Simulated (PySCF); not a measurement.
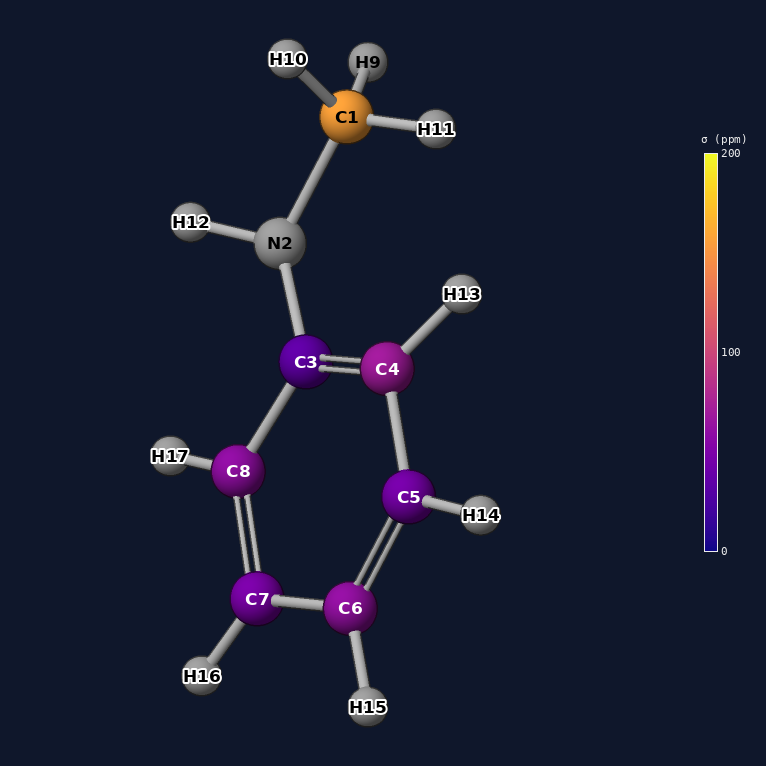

Atoms are coloured by their isotropic NMR shieldings (C only, the others grey). Geometry: a frame of a GFN2-xTB molecular-dynamics simulation, not a minimum. Level of theory: GIAO PBE0/pcSseg-1 NMR shielding, non-relativistic, gas phase (PySCF 2.14.0).

### Which C atom is the most shielded (lowest chemical shift)?

C1 (156.3 ppm).

### Which C atom is the least shielded (highest chemical shift)?

C3 (35.6 ppm).

### How wide is the range of C shifts?

120.7 ppm.

List the isotropic NMR shieldings of the C atoms.

```
atom  σ (ppm)
  C1    156.3
  C3     35.6
  C4     69.7
  C5     46.2
  C6     62.1
  C7     48.9
  C8     60.9
```

The PBE0/pcSseg-1 NMR shielding run behind this (17 atoms in its input) took 73 s on one thread (processor not recorded).
